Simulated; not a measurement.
**Molecular dynamics of HfH5SClO3 (part 1 of 3)**

The run: molecular dynamics of HfH5SClO3. Method and program: RKS PBE0-D4/def2-SVP.

It belongs to a series of runs on one base structure; here: dynamics from the highest image of the converged band. Figures and captions count atoms from 1; the log counts them from 0 in places.

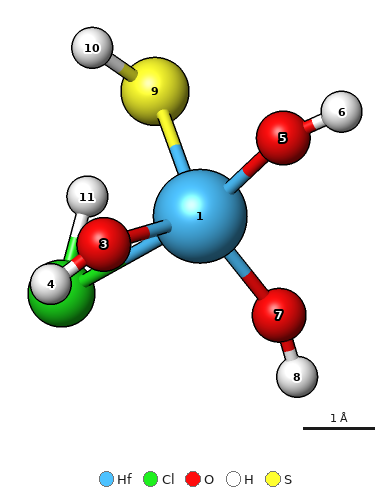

The structure as given in the input (ball-and-stick view, seen at a tilt; atoms are numbered from 1 in the order of the input). Sticks mark near contacts. Bond lengths as drawn: Cl–H 1.45 Å, Cl–Hf 2.90 Å, Hf–O 1.92 to 1.93 Å, Hf–S 2.62 Å, H–O 0.96 Å and H–S 1.35 Å.

Input:
```yaml
crystal:
  periodic: [false, false, false]
  atoms:
    - { symbol: Hf, position_ang: [0.108721, 0.273181, -0.00111] }
    - { symbol: Cl, position_ang: [1.369282, -0.885326, 2.336964] }
    - { symbol: O, position_ang: [1.712266, -0.378504, -0.857811] }
    - { symbol: H, position_ang: [2.409104, -1.033643, -0.805643] }
    - { symbol: O, position_ang: [-0.605652, 1.421792, -1.357206] }
    - { symbol: H, position_ang: [-1.269581, 1.858908, -1.887547] }
    - { symbol: O, position_ang: [-1.319718, -0.942753, 0.402584] }
    - { symbol: H, position_ang: [-1.752234, -1.757865, 0.651912] }
    - { symbol: S, position_ang: [0.468061, 2.104369, 1.832915] }
    - { symbol: H, position_ang: [1.613266, 2.554559, 1.269152] }
    - { symbol: H, position_ang: [1.123483, 0.541181, 2.424986] }
basis:
  gaussian: { orbitals: def2-SVP }
hamiltonian:
  xc: pbe0
  dispersion: d4
md:
  timestep: 0.5
  n_steps: 200
  ensemble: nve
  temperature: 100.0
  initial_velocities: maxwell_boltzmann
  seed: 3900
```

Run on 4 threads of Intel Xeon (Granite Rapids), 32 GiB of memory available, shared host.

Run as:
```bash
dft run input.yaml --threads 4 --pin off --max-ram 5120MiB --backend cpu --events-out ev --progress --plain --runs-dir out
```

Output:
```
Engine: dft, x86_64-unknown-linux-gnu
Functional definition: PBE0
  parameter a = 0.25
  parameter kappa = 0.804
  parameter beta = 0.06672455060314922
  exchange = (1 - a)*pbe_x(kappa = kappa, mu = beta*pi^2/3) + a*exact_x
  correlation = pbe_c(beta = beta)
1378 factors; integrals over basis functions are off by at most 2.6e-4 eV
mean field evaluation 1: about -30853.5704 eV, gradient 8.8e1 eV
mean field evaluation 2: about -30800.5441 eV, gradient 1.9e2 eV
mean field evaluation 4: about -30867.2248 eV, gradient 5.9e0 eV
mean field evaluation 8: about -30867.3688 eV, gradient 5.4e-1 eV
mean field evaluation 16: about -30867.3694 eV, gradient 1.9e-4 eV
mean field -30867.36939130 eV, -1134.3549024757 hartree, gradient 1.7e-5 eV, S^2 0.000000; 0 other end points of the search recorded, 0 dependent functions left out
the calculation of the forces begins
reference -30867.36945433 eV, -1134.3549047920 hartree; 37, 37 occupied and 98, 98 virtual orbitals, 1378 factors
md step     0: t =     0.00 fs  T =   100.0 K  F+E_penalty+E_count = -30867.62094268 eV  E_kin = 0.116334 eV  conserved = -30867.50460868 eV  (29 SCF iters)
these checks for a lower state are left out or cut short: starts, cluster_reference, orbital_swaps, neighbouring_geometries, increment
1378 factors; integrals over basis functions are off by at most 2.7e-4 eV
mean field -30867.36669195 eV, -1134.3548032764 hartree, gradient 1.2e-5 eV, S^2 0.000000; 0 other end points of the search recorded, 0 dependent functions left out
the calculation of the forces begins
reference -30867.36675497 eV, -1134.3548055926 hartree; 37, 37 occupied and 98, 98 virtual orbitals, 1378 factors
md step     1: t =     0.50 fs  T =    97.9 K  F+E_penalty+E_count = -30867.61840750 eV  E_kin = 0.113859 eV  conserved = -30867.50454884 eV  (32 SCF iters)
[... from here on the SCF iterations and repeated set-up lines of each step are left out, up to the last step ...]
md step     2: t =     1.00 fs  T =    92.4 K  F+E_penalty+E_count = -30867.61185622 eV  E_kin = 0.107487 eV  conserved = -30867.50436957 eV  (32 SCF iters)
md step     3: t =     1.50 fs  T =    85.9 K  F+E_penalty+E_count = -30867.60409330 eV  E_kin = 0.099923 eV  conserved = -30867.50417006 eV  (32 SCF iters)
md step     4: t =     2.00 fs  T =    80.9 K  F+E_penalty+E_count = -30867.59820407 eV  E_kin = 0.094134 eV  conserved = -30867.50406962 eV  (31 SCF iters)
md step     5: t =     2.50 fs  T =    78.8 K  F+E_penalty+E_count = -30867.59574483 eV  E_kin = 0.091619 eV  conserved = -30867.50412605 eV  (32 SCF iters)
md step     6: t =     3.00 fs  T =    78.7 K  F+E_penalty+E_count = -30867.59587126 eV  E_kin = 0.091577 eV  conserved = -30867.50429402 eV  (32 SCF iters)
md step     7: t =     3.50 fs  T =    78.7 K  F+E_penalty+E_count = -30867.59601506 eV  E_kin = 0.091554 eV  conserved = -30867.50446130 eV  (31 SCF iters)
md step     8: t =     4.00 fs  T =    76.5 K  F+E_penalty+E_count = -30867.59357993 eV  E_kin = 0.089051 eV  conserved = -30867.50452874 eV  (32 SCF iters)
md step     9: t =     4.50 fs  T =    71.4 K  F+E_penalty+E_count = -30867.58747359 eV  E_kin = 0.083007 eV  conserved = -30867.50446665 eV  (32 SCF iters)
md step    10: t =     5.00 fs  T =    63.9 K  F+E_penalty+E_count = -30867.57860010 eV  E_kin = 0.074283 eV  conserved = -30867.50431755 eV  (32 SCF iters)
md step    11: t =     5.50 fs  T =    55.9 K  F+E_penalty+E_count = -30867.56923261 eV  E_kin = 0.065071 eV  conserved = -30867.50416140 eV  (33 SCF iters)
md step    12: t =     6.00 fs  T =    49.6 K  F+E_penalty+E_count = -30867.56178277 eV  E_kin = 0.057710 eV  conserved = -30867.50407265 eV  (32 SCF iters)
md step    13: t =     6.50 fs  T =    46.0 K  F+E_penalty+E_count = -30867.55762925 eV  E_kin = 0.053539 eV  conserved = -30867.50409022 eV  (32 SCF iters)
md step    14: t =     7.00 fs  T =    45.0 K  F+E_penalty+E_count = -30867.55649986 eV  E_kin = 0.052296 eV  conserved = -30867.50420386 eV  (32 SCF iters)
md step    15: t =     7.50 fs  T =    44.9 K  F+E_penalty+E_count = -30867.55663618 eV  E_kin = 0.052279 eV  conserved = -30867.50435688 eV  (32 SCF iters)
md step    16: t =     8.00 fs  T =    44.0 K  F+E_penalty+E_count = -30867.55569011 eV  E_kin = 0.051223 eV  conserved = -30867.50446689 eV  (32 SCF iters)
md step    17: t =     8.50 fs  T =    40.9 K  F+E_penalty+E_count = -30867.55201083 eV  E_kin = 0.047548 eV  conserved = -30867.50446328 eV  (32 SCF iters)
md step    18: t =     9.00 fs  T =    35.6 K  F+E_penalty+E_count = -30867.54572223 eV  E_kin = 0.041392 eV  conserved = -30867.50433040 eV  (31 SCF iters)
md step    19: t =     9.50 fs  T =    29.9 K  F+E_penalty+E_count = -30867.53892310 eV  E_kin = 0.034791 eV  conserved = -30867.50413217 eV  (25 SCF iters)
md step    20: t =    10.00 fs  T =    26.4 K  F+E_penalty+E_count = -30867.53467886 eV  E_kin = 0.030693 eV  conserved = -30867.50398557 eV  (25 SCF iters)
md step    21: t =    10.50 fs  T =    26.9 K  F+E_penalty+E_count = -30867.53523654 eV  E_kin = 0.031250 eV  conserved = -30867.50398606 eV  (25 SCF iters)
md step    22: t =    11.00 fs  T =    31.3 K  F+E_penalty+E_count = -30867.54058449 eV  E_kin = 0.036447 eV  conserved = -30867.50413784 eV  (25 SCF iters)
md step    23: t =    11.50 fs  T =    37.9 K  F+E_penalty+E_count = -30867.54838731 eV  E_kin = 0.044037 eV  conserved = -30867.50435030 eV  (33 SCF iters)
md step    24: t =    12.00 fs  T =    43.7 K  F+E_penalty+E_count = -30867.55535515 eV  E_kin = 0.050852 eV  conserved = -30867.50450268 eV  (33 SCF iters)
md step    25: t =    12.50 fs  T =    46.9 K  F+E_penalty+E_count = -30867.55908583 eV  E_kin = 0.054564 eV  conserved = -30867.50452152 eV  (32 SCF iters)
md step    26: t =    13.00 fs  T =    47.1 K  F+E_penalty+E_count = -30867.55921842 eV  E_kin = 0.054805 eV  conserved = -30867.50441326 eV  (32 SCF iters)
md step    27: t =    13.50 fs  T =    45.7 K  F+E_penalty+E_count = -30867.55737182 eV  E_kin = 0.053126 eV  conserved = -30867.50424560 eV  (32 SCF iters)
md step    28: t =    14.00 fs  T =    44.7 K  F+E_penalty+E_count = -30867.55611677 eV  E_kin = 0.052012 eV  conserved = -30867.50410513 eV  (25 SCF iters)
md step    29: t =    14.50 fs  T =    46.0 K  F+E_penalty+E_count = -30867.55762550 eV  E_kin = 0.053567 eV  conserved = -30867.50405811 eV  (25 SCF iters)
md step    30: t =    15.00 fs  T =    50.3 K  F+E_penalty+E_count = -30867.56262377 eV  E_kin = 0.058497 eV  conserved = -30867.50412666 eV  (25 SCF iters)
md step    31: t =    15.50 fs  T =    56.5 K  F+E_penalty+E_count = -30867.57004364 eV  E_kin = 0.065763 eV  conserved = -30867.50428050 eV  (33 SCF iters)
md step    32: t =    16.00 fs  T =    62.8 K  F+E_penalty+E_count = -30867.57750265 eV  E_kin = 0.073055 eV  conserved = -30867.50444760 eV  (33 SCF iters)
md step    33: t =    16.50 fs  T =    67.0 K  F+E_penalty+E_count = -30867.58243876 eV  E_kin = 0.077896 eV  conserved = -30867.50454234 eV  (33 SCF iters)
md step    34: t =    17.00 fs  T =    67.8 K  F+E_penalty+E_count = -30867.58343581 eV  E_kin = 0.078927 eV  conserved = -30867.50450893 eV  (32 SCF iters)
md step    35: t =    17.50 fs  T =    65.9 K  F+E_penalty+E_count = -30867.58105886 eV  E_kin = 0.076697 eV  conserved = -30867.50436139 eV  (32 SCF iters)
md step    36: t =    18.00 fs  T =    63.1 K  F+E_penalty+E_count = -30867.57760435 eV  E_kin = 0.073416 eV  conserved = -30867.50418860 eV  (33 SCF iters)
md step    37: t =    18.50 fs  T =    61.6 K  F+E_penalty+E_count = -30867.57572585 eV  E_kin = 0.071622 eV  conserved = -30867.50410410 eV  (33 SCF iters)
md step    38: t =    19.00 fs  T =    62.4 K  F+E_penalty+E_count = -30867.57671409 eV  E_kin = 0.072548 eV  conserved = -30867.50416636 eV  (33 SCF iters)
md step    39: t =    19.50 fs  T =    64.7 K  F+E_penalty+E_count = -30867.57961798 eV  E_kin = 0.075284 eV  conserved = -30867.50433436 eV  (30 SCF iters)
md step    40: t =    20.00 fs  T =    66.5 K  F+E_penalty+E_count = -30867.58186011 eV  E_kin = 0.077361 eV  conserved = -30867.50449883 eV  (33 SCF iters)
md step    41: t =    20.50 fs  T =    65.6 K  F+E_penalty+E_count = -30867.58088849 eV  E_kin = 0.076328 eV  conserved = -30867.50456008 eV  (33 SCF iters)
md step    42: t =    21.00 fs  T =    61.2 K  F+E_penalty+E_count = -30867.57571143 eV  E_kin = 0.071224 eV  conserved = -30867.50448709 eV  (33 SCF iters)
md step    43: t =    21.50 fs  T =    54.2 K  F+E_penalty+E_count = -30867.56740901 eV  E_kin = 0.063087 eV  conserved = -30867.50432250 eV  (32 SCF iters)
md step    44: t =    22.00 fs  T =    46.7 K  F+E_penalty+E_count = -30867.55849955 eV  E_kin = 0.054350 eV  conserved = -30867.50414934 eV  (33 SCF iters)
md step    45: t =    22.50 fs  T =    40.9 K  F+E_penalty+E_count = -30867.55165840 eV  E_kin = 0.047611 eV  conserved = -30867.50404773 eV  (32 SCF iters)
md step    46: t =    23.00 fs  T =    38.2 K  F+E_penalty+E_count = -30867.54846492 eV  E_kin = 0.044403 eV  conserved = -30867.50406146 eV  (33 SCF iters)
md step    47: t =    23.50 fs  T =    38.3 K  F+E_penalty+E_count = -30867.54870608 eV  E_kin = 0.044523 eV  conserved = -30867.50418288 eV  (33 SCF iters)
md step    48: t =    24.00 fs  T =    39.7 K  F+E_penalty+E_count = -30867.55049499 eV  E_kin = 0.046140 eV  conserved = -30867.50435546 eV  (33 SCF iters)
md step    49: t =    24.50 fs  T =    40.1 K  F+E_penalty+E_count = -30867.55117090 eV  E_kin = 0.046678 eV  conserved = -30867.50449249 eV  (32 SCF iters)
md step    50: t =    25.00 fs  T =    37.9 K  F+E_penalty+E_count = -30867.54865416 eV  E_kin = 0.044139 eV  conserved = -30867.50451523 eV  (33 SCF iters)
md step    51: t =    25.50 fs  T =    32.9 K  F+E_penalty+E_count = -30867.54265002 eV  E_kin = 0.038251 eV  conserved = -30867.50439862 eV  (33 SCF iters)
md step    52: t =    26.00 fs  T =    26.5 K  F+E_penalty+E_count = -30867.53500261 eV  E_kin = 0.030804 eV  conserved = -30867.50419827 eV  (33 SCF iters)
md step    53: t =    26.50 fs  T =    21.3 K  F+E_penalty+E_count = -30867.52881329 eV  E_kin = 0.024784 eV  conserved = -30867.50402949 eV  (33 SCF iters)
md step    54: t =    27.00 fs  T =    19.5 K  F+E_penalty+E_count = -30867.52667952 eV  E_kin = 0.022685 eV  conserved = -30867.50399454 eV  (32 SCF iters)
md step    55: t =    27.50 fs  T =    21.5 K  F+E_penalty+E_count = -30867.52914274 eV  E_kin = 0.025031 eV  conserved = -30867.50411171 eV  (32 SCF iters)
md step    56: t =    28.00 fs  T =    25.9 K  F+E_penalty+E_count = -30867.53441266 eV  E_kin = 0.030110 eV  conserved = -30867.50430291 eV  (32 SCF iters)
md step    57: t =    28.50 fs  T =    30.2 K  F+E_penalty+E_count = -30867.53953983 eV  E_kin = 0.035086 eV  conserved = -30867.50445336 eV  (32 SCF iters)
md step    58: t =    29.00 fs  T =    32.4 K  F+E_penalty+E_count = -30867.54216571 eV  E_kin = 0.037679 eV  conserved = -30867.50448709 eV  (31 SCF iters)
md step    59: t =    29.50 fs  T =    32.1 K  F+E_penalty+E_count = -30867.54171328 eV  E_kin = 0.037311 eV  conserved = -30867.50440251 eV  (33 SCF iters)
md step    60: t =    30.00 fs  T =    30.2 K  F+E_penalty+E_count = -30867.53944550 eV  E_kin = 0.035187 eV  conserved = -30867.50425852 eV  (32 SCF iters)
md step    61: t =    30.50 fs  T =    28.7 K  F+E_penalty+E_count = -30867.53757465 eV  E_kin = 0.033440 eV  conserved = -30867.50413468 eV  (32 SCF iters)
md step    62: t =    31.00 fs  T =    29.2 K  F+E_penalty+E_count = -30867.53802295 eV  E_kin = 0.033930 eV  conserved = -30867.50409320 eV  (33 SCF iters)
md step    63: t =    31.50 fs  T =    32.0 K  F+E_penalty+E_count = -30867.54143956 eV  E_kin = 0.037285 eV  conserved = -30867.50415489 eV  (33 SCF iters)
md step    64: t =    32.00 fs  T =    36.6 K  F+E_penalty+E_count = -30867.54686991 eV  E_kin = 0.042578 eV  conserved = -30867.50429145 eV  (33 SCF iters)
md step    65: t =    32.50 fs  T =    41.1 K  F+E_penalty+E_count = -30867.55220619 eV  E_kin = 0.047772 eV  conserved = -30867.50443455 eV  (33 SCF iters)
md step    66: t =    33.00 fs  T =    43.6 K  F+E_penalty+E_count = -30867.55526358 eV  E_kin = 0.050760 eV  conserved = -30867.50450337 eV  (32 SCF iters)
md step    67: t =    33.50 fs  T =    43.5 K  F+E_penalty+E_count = -30867.55503418 eV  E_kin = 0.050588 eV  conserved = -30867.50444606 eV  (32 SCF iters)
md step    68: t =    34.00 fs  T =    41.4 K  F+E_penalty+E_count = -30867.55246031 eV  E_kin = 0.048181 eV  conserved = -30867.50427915 eV  (32 SCF iters)
md step    69: t =    34.50 fs  T =    39.6 K  F+E_penalty+E_count = -30867.55014273 eV  E_kin = 0.046049 eV  conserved = -30867.50409366 eV  (33 SCF iters)
md step    70: t =    35.00 fs  T =    40.3 K  F+E_penalty+E_count = -30867.55093397 eV  E_kin = 0.046928 eV  conserved = -30867.50400577 eV  (32 SCF iters)
md step    71: t =    35.50 fs  T =    44.8 K  F+E_penalty+E_count = -30867.55617630 eV  E_kin = 0.052099 eV  conserved = -30867.50407772 eV  (26 SCF iters)
md step    72: t =    36.00 fs  T =    52.0 K  F+E_penalty+E_count = -30867.56476513 eV  E_kin = 0.060494 eV  conserved = -30867.50427087 eV  (25 SCF iters)
md step    73: t =    36.50 fs  T =    59.5 K  F+E_penalty+E_count = -30867.57372726 eV  E_kin = 0.069253 eV  conserved = -30867.50447427 eV  (32 SCF iters)
md step    74: t =    37.00 fs  T =    64.7 K  F+E_penalty+E_count = -30867.57990542 eV  E_kin = 0.075326 eV  conserved = -30867.50457988 eV  (32 SCF iters)
md step    75: t =    37.50 fs  T =    66.3 K  F+E_penalty+E_count = -30867.58161873 eV  E_kin = 0.077074 eV  conserved = -30867.50454518 eV  (32 SCF iters)
md step    76: t =    38.00 fs  T =    64.4 K  F+E_penalty+E_count = -30867.57934899 eV  E_kin = 0.074945 eV  conserved = -30867.50440372 eV  (32 SCF iters)
md step    77: t =    38.50 fs  T =    61.0 K  F+E_penalty+E_count = -30867.57525479 eV  E_kin = 0.071021 eV  conserved = -30867.50423406 eV  (33 SCF iters)
md step    78: t =    39.00 fs  T =    58.3 K  F+E_penalty+E_count = -30867.57195775 eV  E_kin = 0.067839 eV  conserved = -30867.50411831 eV  (30 SCF iters)
md step    79: t =    39.50 fs  T =    57.7 K  F+E_penalty+E_count = -30867.57125691 eV  E_kin = 0.067149 eV  conserved = -30867.50410754 eV  (25 SCF iters)
md step    80: t =    40.00 fs  T =    59.4 K  F+E_penalty+E_count = -30867.57332165 eV  E_kin = 0.069118 eV  conserved = -30867.50420381 eV  (32 SCF iters)
md step    81: t =    40.50 fs  T =    62.2 K  F+E_penalty+E_count = -30867.57666285 eV  E_kin = 0.072304 eV  conserved = -30867.50435897 eV  (32 SCF iters)
md step    82: t =    41.00 fs  T =    64.0 K  F+E_penalty+E_count = -30867.57889814 eV  E_kin = 0.074407 eV  conserved = -30867.50449155 eV  (32 SCF iters)
md step    83: t =    41.50 fs  T =    63.2 K  F+E_penalty+E_count = -30867.57802138 eV  E_kin = 0.073498 eV  conserved = -30867.50452363 eV  (32 SCF iters)
md step    84: t =    42.00 fs  T =    59.5 K  F+E_penalty+E_count = -30867.57359390 eV  E_kin = 0.069167 eV  conserved = -30867.50442661 eV  (32 SCF iters)
md step    85: t =    42.50 fs  T =    54.1 K  F+E_penalty+E_count = -30867.56716010 eV  E_kin = 0.062912 eV  conserved = -30867.50424799 eV  (33 SCF iters)
md step    86: t =    43.00 fs  T =    49.3 K  F+E_penalty+E_count = -30867.56148684 eV  E_kin = 0.057392 eV  conserved = -30867.50409461 eV  (32 SCF iters)
md step    87: t =    43.50 fs  T =    47.2 K  F+E_penalty+E_count = -30867.55893501 eV  E_kin = 0.054872 eV  conserved = -30867.50406299 eV  (32 SCF iters)
md step    88: t =    44.00 fs  T =    48.0 K  F+E_penalty+E_count = -30867.55999858 eV  E_kin = 0.055828 eV  conserved = -30867.50417031 eV  (32 SCF iters)
```

The PBE0-D4/def2-SVP dynamics run behind this (11 atoms in its input) took 5.5 min of wall time on 4 threads of Intel Xeon 6975P-C (Granite Rapids). The machine was shared, and the program was a development build.
